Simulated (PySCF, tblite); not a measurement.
**C₅H₁₂AlNSi: geometry, infrared bands and NMR shifts**

Aim: predict the infrared bands and NMR shifts of C₅H₁₂AlNSi (`C#[C][AlH][N]([SiH3])C(C)C`).

The runs use tblite 0.8.0 and PySCF 2.14.0, with density-fitted response routines of our own; the level of theory stands in each step. All values are computed, except where a source is named. Atoms are numbered from 0 throughout.

## Step 1: Starting geometry

20 atoms, charge 0, multiplicity 1; geometry from: force field or distance geometry start.

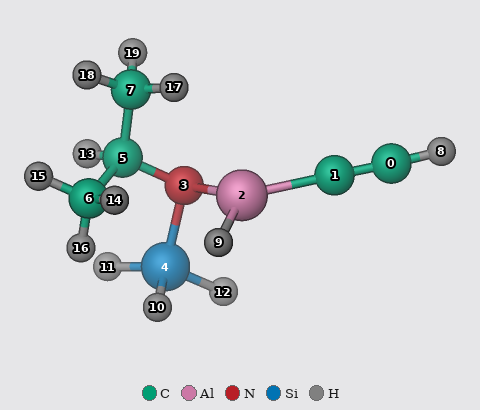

The starting geometry (carbon teal, aluminium pink, nitrogen red, silicon blue, hydrogen grey), atoms numbered.

## Step 2: Relaxing the molecule with GFN2-xTB

The job: settings as JSON, then the geometry in Å.

```
{"job": {"kind": "relax", "xc": "GFN2-xTB", "basis": "xTB"}, "charge": 0, "multiplicity": 1}
C      3.361400     2.505100    -1.618200
C      2.559600     1.876900    -0.977400
Al     1.266000     0.852500     0.087900
N      0.109600    -0.367600    -0.823300
Si     0.735000    -2.018400    -0.462600
C     -1.231800    -0.321100    -0.259500
C     -1.255700    -0.664200     1.209800
C     -1.872000     1.040100    -0.438200
H      4.045200     3.077700    -2.201800
H      1.499100     0.598000     1.656800
H      1.146400    -2.032800     0.939200
H     -0.275900    -3.042400    -0.769700
H      1.963800    -2.211300    -1.265800
H     -1.909600    -1.064300    -0.745700
H     -0.753400     0.082900     1.845900
H     -2.349600    -0.745900     1.499200
H     -0.817800    -1.671700     1.345100
H     -1.146600     1.825900    -0.233500
H     -2.752000     1.160300     0.263500
H     -2.327000     1.130700    -1.464600
```

Started as:

```bash
OMP_NUM_THREADS=1 python probes_run.py task.json out
```

The driver reads the jobs from task.json and runs them one after another.

The log of the run:

```text
step      E/eV     max force
  0    -611.81488    1.973
  1    -611.99417    2.826
  2    -612.02994    3.004
  3    -612.14760    0.667
  4    -612.20991    0.685
  5    -612.29603    0.990
  6    -612.33862    0.631
  7    -612.37481    0.434
  8    -612.39900    0.541
  9    -612.43103    0.668
 10    -612.46401    0.480
 11    -612.49543    0.490
 12    -612.52165    0.468
 13    -612.54436    0.386
 14    -612.56624    0.379
 15    -612.59208    0.415
 16    -612.61913    0.379
 17    -612.63757    0.314
 18    -612.64765    0.238
 19    -612.65667    0.266
 20    -612.66663    0.265
 21    -612.67815    0.272
 22    -612.68982    0.285
 23    -612.69892    0.257
 24    -612.70544    0.201
 25    -612.71050    0.174
 26    -612.71464    0.131
 27    -612.71841    0.145
 28    -612.72203    0.144
 29    -612.72578    0.151
 30    -612.73003    0.154
 31    -612.73468    0.144
 32    -612.73891    0.131
 33    -612.74215    0.151
 34    -612.74494    0.128
 35    -612.74784    0.099
 36    -612.75086    0.119
 37    -612.75389    0.154
 38    -612.75711    0.148
 39    -612.76073    0.134
 40    -612.76499    0.160
 41    -612.76976    0.194
 42    -612.77556    0.167
 43    -612.78167    0.192
 44    -612.78937    0.197
 45    -612.79611    0.186
 46    -612.80111    0.256
 47    -612.80564    0.142
 48    -612.80840    0.114
 49    -612.81054    0.121
 50    -612.81310    0.126
 51    -612.81501    0.091
 52    -612.81636    0.081
 53    -612.81751    0.081
 54    -612.81865    0.078
 55    -612.81970    0.077
 56    -612.82060    0.058
 57    -612.82133    0.061
 58    -612.82204    0.064
 59    -612.82277    0.064
 60    -612.82358    0.063
 61    -612.82435    0.059
 62    -612.82507    0.064
 63    -612.82584    0.072
 64    -612.82690    0.081
 65    -612.82838    0.098
 66    -612.83017    0.114
 67    -612.83169    0.079
 68    -612.83269    0.086
 69    -612.83357    0.080
 70    -612.83489    0.101
 71    -612.83684    0.168
 72    -612.83896    0.105
 73    -612.84050    0.131
 74    -612.84168    0.083
 75    -612.84272    0.083
 76    -612.84455    0.093
 77    -612.84574    0.066
 78    -612.84689    0.073
 79    -612.84772    0.072
 80    -612.84897    0.084
 81    -612.85036    0.097
 82    -612.85158    0.087
 83    -612.85244    0.074
 84    -612.85328    0.073
 85    -612.85417    0.077
 86    -612.85545    0.073
 87    -612.85653    0.087
 88    -612.85730    0.084
 89    -612.85786    0.061
 90    -612.85838    0.054
 91    -612.85900    0.071
 92    -612.85963    0.081
 93    -612.86035    0.080
 94    -612.86107    0.056
 95    -612.86165    0.047
 96    -612.86206    0.051
 97    -612.86247    0.045
 98    -612.86299    0.050
 99    -612.86354    0.043
100    -612.86393    0.044
101    -612.86426    0.043
102    -612.86464    0.049
103    -612.86511    0.071
104    -612.86570    0.085
105    -612.86628    0.044
106    -612.86658    0.062
107    -612.86677    0.038
108    -612.86695    0.057
109    -612.86710    0.042
110    -612.86725    0.043
111    -612.86749    0.044
112    -612.86768    0.042
113    -612.86782    0.028
114    -612.86790    0.021
115    -612.86799    0.028
116    -612.86811    0.036
117    -612.86827    0.037
118    -612.86842    0.030
119    -612.86853    0.019
120    -612.86861    0.017
121    -612.86869    0.018
122    -612.86877    0.021
123    -612.86885    0.024
124    -612.86891    0.019
125    -612.86895    0.014
126    -612.86898    0.014
127    -612.86902    0.019
128    -612.86907    0.024
129    -612.86913    0.021
130    -612.86919    0.019
131    -612.86927    0.019
132    -612.86935    0.021
133    -612.86943    0.028
134    -612.86953    0.026
135    -612.86962    0.015
136    -612.86968    0.015
137    -612.86974    0.019
138    -612.86982    0.020
139    -612.86993    0.029
140    -612.87005    0.027
141    -612.87015    0.026
142    -612.87024    0.025
143    -612.87036    0.029
144    -612.87058    0.045
145    -612.87094    0.067
146    -612.87142    0.076
147    -612.87187    0.061
148    -612.87222    0.039
149    -612.87250    0.063
150    -612.87278    0.050
151    -612.87300    0.035
152    -612.87314    0.022
153    -612.87327    0.027
154    -612.87339    0.044
155    -612.87351    0.040
156    -612.87361    0.028
157    -612.87368    0.014
158    -612.87375    0.020
159    -612.87380    0.029
160    -612.87386    0.035
161    -612.87394    0.030
162    -612.87405    0.034
163    -612.87417    0.021
164    -612.87425    0.027
165    -612.87432    0.021
166    -612.87438    0.016
167    -612.87445    0.016
168    -612.87450    0.019
169    -612.87454    0.013
170    -612.87456    0.011
171    -612.87459    0.009
```

Step by step: (not every step is listed)

| step | energy from step 0 (eV) | largest force (eV/Å) |
| --- | --- | --- |
| 0 | 0.0000 | 1.9731 |
| 1 | -0.1793 | 2.8260 |
| 2 | -0.2151 | 3.0039 |
| 3 | -0.3327 | 0.6674 |
| 4 | -0.3950 | 0.6849 |
| 5 | -0.4811 | 0.9901 |
| 6 | -0.5237 | 0.6307 |
| 7 | -0.5599 | 0.4341 |
| 8 | -0.5841 | 0.5409 |
| 23 | -0.8840 | 0.2573 |
| 38 | -0.9422 | 0.1478 |
| 53 | -1.0026 | 0.0810 |
| 68 | -1.0178 | 0.0864 |
| 83 | -1.0376 | 0.0739 |
| 98 | -1.0481 | 0.0505 |
| 113 | -1.0529 | 0.0283 |
| 128 | -1.0542 | 0.0238 |
| 143 | -1.0555 | 0.0288 |
| 158 | -1.0589 | 0.0201 |
| 166 | -1.0595 | 0.0164 |
| 167 | -1.0596 | 0.0164 |
| 168 | -1.0596 | 0.0185 |
| 169 | -1.0597 | 0.0132 |
| 170 | -1.0597 | 0.0106 |
| 171 | -1.0597 | 0.0093 |

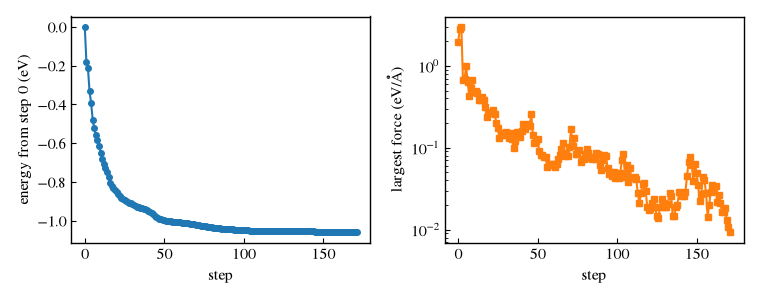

Energy and force, step by step.

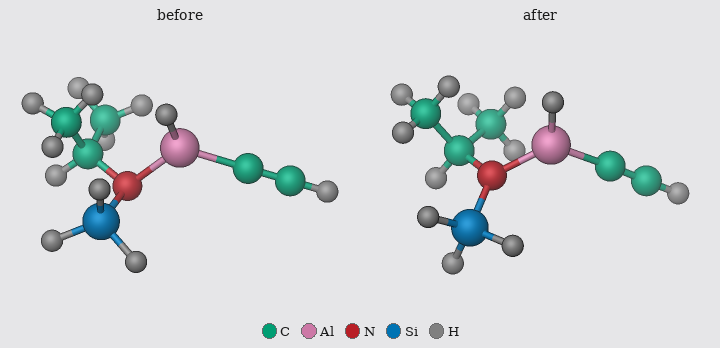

Before and after, at one scale.

Close pairs (by a distance rule), those that changed most:

| bond | before (Å) | after (Å) | change (Å) |
| --- | --- | --- | --- |
| Al2–N3 | 1.912 | 1.816 | -0.096 |
| N3–Si4 | 1.802 | 1.734 | -0.068 |
| Al2–H9 | 1.606 | 1.542 | -0.065 |
| C6–H15 | 1.134 | 1.088 | -0.046 |
| C7–H18 | 1.132 | 1.088 | -0.044 |
| C7–H19 | 1.126 | 1.089 | -0.037 |
| C6–H16 | 1.107 | 1.087 | -0.020 |
| C5–C6 | 1.509 | 1.528 | +0.019 |

The next job starts from the end point, and lists it.

## Step 3: Vibrational analysis with GFN2-xTB

The job: settings as JSON, then the geometry in Å.

```
{"job": {"kind": "ir", "xc": "GFN2-xTB", "basis": "xTB"}, "charge": 0, "multiplicity": 1}
C      2.613310     2.586459    -2.029043
C      2.141051     1.929617    -1.127032
Al     1.386478     0.815595     0.280797
N      0.342636    -0.618198    -0.111829
Si     0.862408    -2.234205    -0.465462
C     -1.094280    -0.365441    -0.042362
C     -1.630810    -0.660336     1.357344
C     -1.344299     1.091909    -0.405723
H      3.027953     3.167482    -2.806939
H      1.676066     1.103579     1.767244
H      0.505565    -3.189641     0.594477
H      0.222672    -2.679631    -1.710196
H      2.319082    -2.113837    -0.591018
H     -1.617061    -1.007449    -0.765225
H     -1.101865    -0.034602     2.077178
H     -2.697714    -0.453960     1.416150
H     -1.458443    -1.702896     1.610603
H     -0.787005     1.727845     0.296425
H     -2.399383     1.351212    -0.349630
H     -0.971508     1.297176    -1.408492
```

The log of the run:

```text
mode    cm-1     km/mol
  1      36.0      0.21
  2      45.0      0.06
  3      66.0      0.18
  4      93.2      0.65
  5     117.0      1.37
  6     160.4      1.08
  7     162.1      1.10
  8     181.0      1.83
  9     223.2      1.71
 10     235.8     13.42
 11     264.9      1.17
 12     341.4      7.76
 13     409.9     43.77
 14     449.5    117.95
 15     473.1     20.38
 16     495.1     15.40
 17     564.4     38.92
 18     578.0     55.06
 19     589.8     59.99
 20     665.7    185.36
 21     685.5     34.44
 22     695.3    229.06
 23     744.2    227.14
 24     797.7    292.68
 25     822.8    354.19
 26     896.6     48.84
 27     924.7    171.94
 28     934.3      0.84
 29     970.1     35.71
 30    1035.4    120.06
 31    1135.2     13.25
 32    1144.2     62.02
 33    1170.9     68.56
 34    1310.3     25.97
 35    1314.1     12.30
 36    1378.8      6.87
 37    1396.7      7.91
 38    1453.7      0.73
 39    1461.8      2.48
 40    1479.0      1.79
 41    1491.7      3.02
 42    1792.8    294.32
 43    2127.2     40.85
 44    2172.0    429.25
 45    2202.2    107.28
 46    2207.5    452.84
 47    2867.9     17.63
 48    2881.0    162.48
 49    2993.8     32.10
 50    3002.0     27.72
 51    3015.6      2.77
 52    3021.4     77.89
 53    3045.6     27.18
 54    3312.3      9.44
```

Which atoms move in the most intense modes:

| cm⁻¹ | km/mol | atoms |
| --- | --- | --- |
| 666 | 185.4 | H8 30 %, H9 26 %, Al2 20 %, C0 10 % |
| 695 | 229.1 | H8 50 %, H9 22 %, C0 11 %, Al2 11 % |
| 744 | 227.1 | H12 58 %, H11 29 % |
| 798 | 292.7 | H10 42 %, H12 30 %, H11 20 % |
| 823 | 354.2 | H11 44 %, H10 42 % |
| 1793 | 294.3 | H9 96 % |
| 2172 | 429.2 | H10 81 %, H11 15 % |
| 2208 | 452.8 | H12 55 %, H11 37 % |

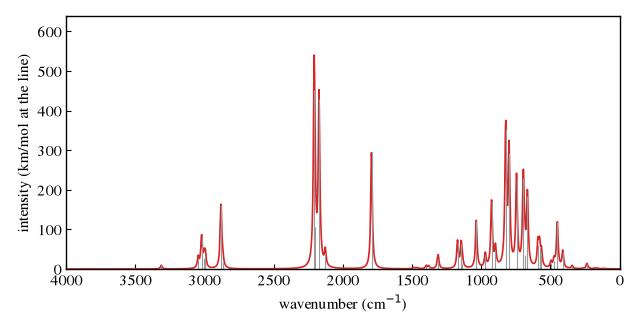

The infrared spectrum from these modes, unscaled. Lines are broadened to a width of 14 cm⁻¹ (Lorentzian).

## Step 4: Chemical shifts: PBE0/pcSseg-1

Same as in step 3 but for these lines:

```diff
@@ -1,2 +1,2 @@
-{"job": {"kind": "ir", "xc": "GFN2-xTB", "basis": "xTB"}, "charge": 0, "multiplicity": 1}
+{"job": {"kind": "nmr", "xc": "PBE0", "basis": "pcSseg-1"}, "charge": 0, "multiplicity": 1}
 C      2.613310     2.586459    -2.029043
```

Level: GIAO PBE0/pcSseg-1 NMR shielding, non-relativistic, gas phase.

The log of the run:

```text
coarse grid: 17184 points
cycle   1  E = -783.6572512255  dE =  5.903e-01  |g| = 6.291e-01  |ddm| = 4.036e+00
cycle   2  E = -783.5776073726  dE =  7.964e-02  |g| = 8.565e-01  |ddm| = 1.510e+00
cycle   3  E = -783.7478409259  dE = -1.702e-01  |g| = 1.669e-01  |ddm| = 9.742e-01
cycle   4  E = -783.7540220619  dE = -6.181e-03  |g| = 5.077e-02  |ddm| = 1.680e-01
cycle   5  E = -783.7544139662  dE = -3.919e-04  |g| = 3.419e-02  |ddm| = 5.659e-02
cycle   6  E = -783.7547022010  dE = -2.882e-04  |g| = 3.863e-03  |ddm| = 2.570e-02
cycle   7  E = -783.7547057819  dE = -3.581e-06  |g| = 8.004e-04  |ddm| = 4.207e-03
final grid: 155312 points
cycle   8  E = -783.8013157222  dE = -3.891e-05  |g| = 8.654e-03  |ddm| = 3.728e-02
cycle   9  E = -783.8013040302  dE =  1.169e-05  |g| = 1.110e-02  |ddm| = 1.851e-02
cycle  10  E = -783.8013345475  dE = -3.052e-05  |g| = 1.419e-03  |ddm| = 1.100e-02
cycle  11  E = -783.8013349761  dE = -4.286e-07  |g| = 3.304e-04  |ddm| = 1.446e-03
cycle  12  E = -783.8013349950  dE = -1.887e-08  |g| = 1.611e-04  |ddm| = 3.730e-04
cycle  13  E = -783.8013350009  dE = -5.886e-09  |g| = 5.728e-05  |ddm| = 1.379e-04
cycle  14  E = -783.8013350017  dE = -7.603e-10  |g| = 1.523e-05  |ddm| = 5.130e-05
converged SCF energy = -783.8013350017

GIAO shielding tensors (ppm)
atom      isotropic    diamagn.    paramagn.     s11        s22        s33       span
  0 C       82.852     260.897    -178.045     -7.982      0.742    255.798    263.780
  1 C       86.637     254.936    -168.299    -13.251    -11.033    284.194    297.445
  2 Al     380.965     798.037    -417.072    345.482    395.483    401.930     56.449
  3 N      215.253     330.295    -115.041    191.221    201.279    253.260     62.039
  4 Si     412.416     880.935    -468.519    354.146    404.169    478.932    124.786
  5 C      131.765     241.921    -110.156    111.484    123.912    159.899     48.414
  6 C      158.234     248.811     -90.577    138.393    153.891    182.418     44.025
  7 C      148.713     253.063    -104.350    129.460    139.770    176.911     47.451
  8 H       29.847      32.865      -3.018     24.602     24.694     40.245     15.643
  9 H       26.784      29.694      -2.910     22.975     25.181     32.195      9.220
 10 H       26.913      29.698      -2.785     22.756     25.396     32.587      9.831
 11 H       27.066      30.008      -2.943     23.184     25.413     32.600      9.415
 12 H       27.137      29.997      -2.859     23.300     25.920     32.193      8.893
 13 H       28.776      32.471      -3.695     25.868     27.466     32.993      7.125
 14 H       30.596      31.090      -0.494     27.525     29.639     34.626      7.100
 15 H       30.600      30.030       0.570     26.392     27.876     37.531     11.139
 16 H       29.786      30.776      -0.991     25.239     28.932     35.186      9.947
 17 H       31.475      33.148      -1.672     28.745     30.938     34.742      5.997
 18 H       29.762      30.556      -0.794     25.410     27.285     36.591     11.182
 19 H       29.227      32.185      -2.958     26.004     27.842     33.836      7.832
```

It took 89 s on 1 thread of AMD EPYC, shared host; peak memory 1 GiB.

The references, computed at this level on geometries of the same kind, shield at (ppm): 1H TMS 31.72, 13C TMS 186.9, 29Si TMS 349.2, 15N NH3 267.7, 27Al AlH4- 490.0. Their shielding less the atom's gives the shift. The references are single molecules in the gas phase, so shifts against H2O, NH3 or PH3 are not on the usual liquid scales. Shifts against hydride references such as AlH4− lie on their own scale. Atoms listed in one row are averaged.

| atoms | environment | σ (ppm) | δ (ppm) |
| --- | --- | --- | --- |
| C0 | terminal alkyne carbon | 82.9 | 104.1 |
| C1 | alkyne carbon | 86.6 | 100.3 |
| C5 | sp3 CH bonded to N | 131.8 | 55.2 |
| C6, C7 | methyl carbon | 153.5 | 33.5 |
| H9 | hydrogen on an aluminium bonded to C, N | 26.78 | 4.93 |
| H10, H11, H12 | hydrogen on a silicon bonded to N | 27.04 | 4.68 |
| H13 | hydrogen on an sp3 CH bonded to N | 28.78 | 2.94 |
| H8 | hydrogen on a terminal alkyne carbon | 29.85 | 1.87 |
| H14, H15, H16, H17, H18, H19 | hydrogen on a methyl carbon | 30.24 | 1.48 |
| Al2 | aluminium bonded to C, N, H | 381.0 | 109.0 |
| N3 | nitrogen bonded to C, Al, Si | 215.3 | 52.5 |
| Si4 | silicon bonded to N, 3 H | 412.4 | -63.3 |

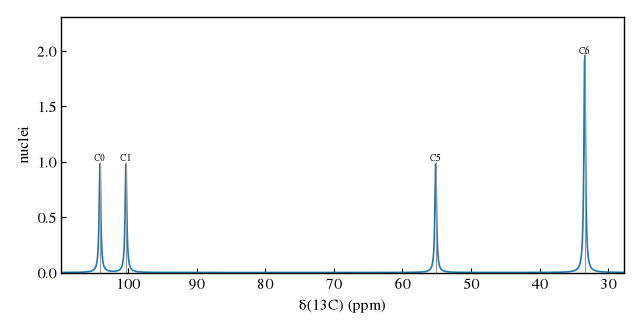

13C lines at the computed shifts, without couplings. Lines are broadened to a width of 0.28 ppm (Lorentzian).

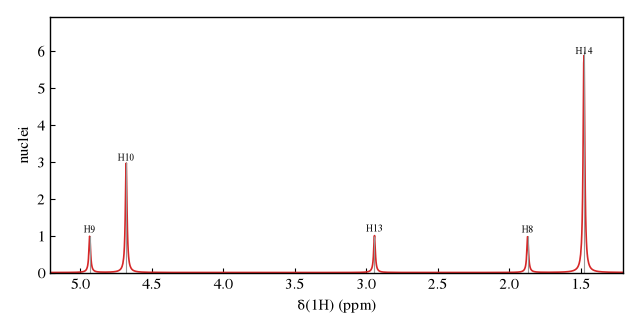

1H lines at the computed shifts, without couplings. Lines are broadened to a width of 0.01 ppm (Lorentzian).

Charges from the same density, by scheme (e):

| atoms | Mulliken | IAO | Hirshfeld | ESP fit |
| --- | --- | --- | --- | --- |
| C0 | -0.15 | -0.19 | -0.09 | -0.16 |
| C1 | -0.22 | -0.38 | -0.23 | -0.55 |
| Al2 | 0.93 | 0.93 | 0.54 | 1.17 |
| N3 | -0.97 | -0.83 | -0.33 | -0.78 |
| Si4 | 0.64 | 0.74 | 0.33 | 0.41 |
| C5 | -0.12 | 0.02 | 0.02 | 0.49 |
| C6, C7 | -0.23 | -0.41 | -0.11 | -0.57 |

Mulliken charges:

C0 -0.15; C1 -0.22; Al2 0.93; N3 -0.97; Si4 0.64; C5 -0.12; C6 -0.19; C7 -0.27; H8 0.07; H9 -0.21; H10 -0.11; H11 -0.10; H12 -0.13; H13 0.12; H14 0.11; H15 0.10; H16 0.12; H17 0.09; H18 0.14; H19 0.16

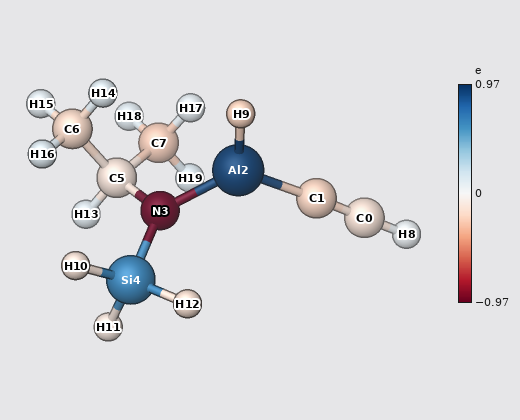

Mulliken charges, as colours on the atoms.

Mayer bond orders: C0–C1 2.46, C1–Al2 0.90, Al2–N3 0.81, N3–Si4 0.97, N3–C5 0.91, C5–C6 1.02, C5–C7 1.04.

## Step 5: What came out

| quantity | value |
| --- | --- |
| strongest single infrared mode (GFN2-xTB) | 2208 cm⁻¹, 453 km/mol |
| zero-point energy (GFN2-xTB) | 91.5 kcal/mol |
| 13C shifts against TMS (PBE0/pcSseg-1) | 104.1, 100.3, 55.2, 33.5 ppm |
| 1H shifts against TMS (PBE0/pcSseg-1) | 4.93, 4.68, 2.94, 1.87, 1.48 ppm |
| 27Al shifts against AlH4- (PBE0/pcSseg-1) | 109.0 ppm |
| 15N shifts against NH3 (PBE0/pcSseg-1) | 52.5 ppm |
| 29Si shifts against TMS (PBE0/pcSseg-1) | -63.3 ppm |

In words: The optimisation took 171 steps and gained 1.060 eV; among the bonded pairs, Al2–N3 changed most, from 1.912 to 1.816 Å. All 54 modes are real, so the xTB geometry is a minimum. The strongest single mode, at 2208 cm⁻¹, moves mainly H12 and H11. Unscaled tight-binding wavenumbers are off by several per cent, some by more. Its intensities can rank the bands wrongly. At PBE0/pcSseg-1: The largest span, 297 ppm, is at C1, where the paramagnetic term is -168 ppm.
